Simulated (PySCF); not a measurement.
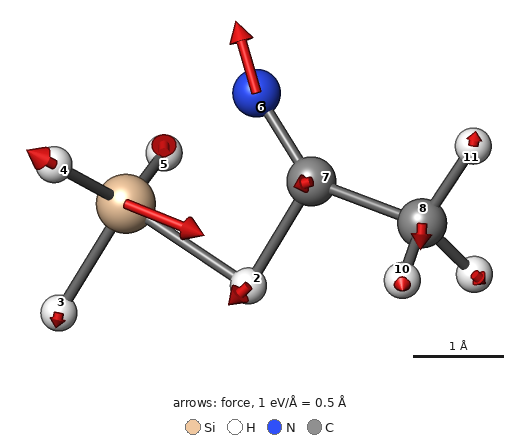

Starting geometry of C2H7NSi (coarse preliminary run) with the computed forces as red arrows. A ball-and-stick model, seen from a free direction.

The reaction that was planned forms Si1–N6, H2–C7 and breaks Si1–H2 (atoms numbered from 1 in input order).

The calculation used PySCF 2.14.0, RKS PBE0-D4/def2-SVP, partitioned rational-function steps on a Bofill-updated Hessian. 

### Is this structure relaxed? If not, where do the atoms go?

It isn't relaxed: the largest force vector, on the Si atom, is 2.11 eV/Å. The final displacements follow the starting forces only in part (cosine between the two patterns 0.37). After 5 geometry steps the energy has fallen by 29.7 kJ/mol. The atom that moves furthest after the best rigid fit is an H atom (0.33 Å). By element the largest moves are H 0.33 Å, Si 0.14 Å, N 0.12 Å, C 0.09 Å. Some distances before and after: H–Si 1.783 → 1.657 Å, H–Si 1.451 → 1.491 Å, C–H 1.432 → 1.459 Å, H–Si 1.506 → 1.533 Å. Bond angles that change, for instance: H–Si–H 136.0° → 123.4°, H–Si–H 107.5° → 117.2°, H–Si–H 94.5° → 85.3°.

The PySCF run behind this (11 atoms in its input) took 59 s on 4 threads of Arm Neoverse N1. The host was shared with other jobs.
